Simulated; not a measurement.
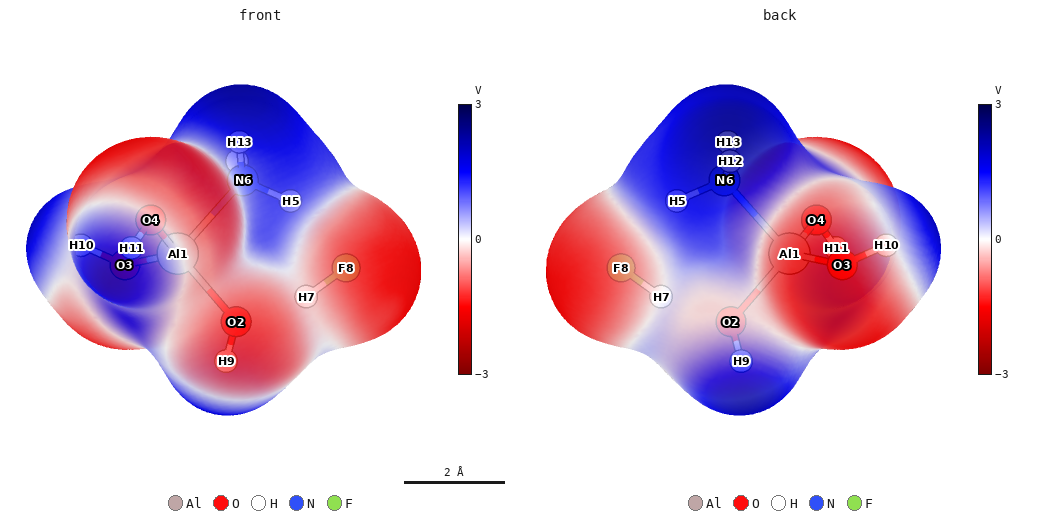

Figure 1: AlH₆NO₃···HF. The molecular electrostatic potential painted on the density surface at 0.002 e/bohr³, seen from the front and from behind; the colour scale runs from red (negative) to blue (positive).

Theory: RKS B3LYP/cc-pVDZ.

```yaml
atoms:
  - { symbol: Al, position_ang: [-0.7173, -0.1459, -0.2574] }
  - { symbol: O, position_ang: [-0.2977, -0.9809, 1.2797] }
  - { symbol: O, position_ang: [-0.9506, -1.3351, -1.5154] }
  - { symbol: O, position_ang: [-1.6715, 1.3126, -0.1367] }
  - { symbol: H, position_ang: [1.6352, 0.5942, 0.2660] }
  - { symbol: N, position_ang: [1.0567, 0.7545, -0.5843] }
  - { symbol: H, position_ang: [1.0337, -0.5300, 1.7791] }
  - { symbol: F, position_ang: [1.9123, -0.0855, 1.8751] }
  - { symbol: H, position_ang: [-0.4744, -1.9292, 1.3324] }
  - { symbol: H, position_ang: [-1.5152, -1.1355, -2.2705] }
  - { symbol: H, position_ang: [-2.5134, 1.3226, 0.3319] }
  - { symbol: H, position_ang: [1.5676, 0.3951, -1.3935] }
  - { symbol: H, position_ang: [0.9348, 1.7629, -0.7065] }
```

**Where is the surface potential most negative and most positive?**

The most negative region (about −1.7 V) lies over O3, the most positive (about +2.3 V) over H12. O3 is a likely acceptor of a hydrogen bond.

Timing: the B3LYP/cc-pVDZ relaxation behind this (13 atoms in its input) needed 2 min (wall time) on 4 threads of Arm Neoverse N1, with a peak memory of 0.3 GiB. The command was `dft run input.yaml --threads 4 --pin off --max-ram 5120MiB --backend cpu --events-out ev --progress --plain --runs-dir out`. The host was shared, so the time is rough. The program was a development build.
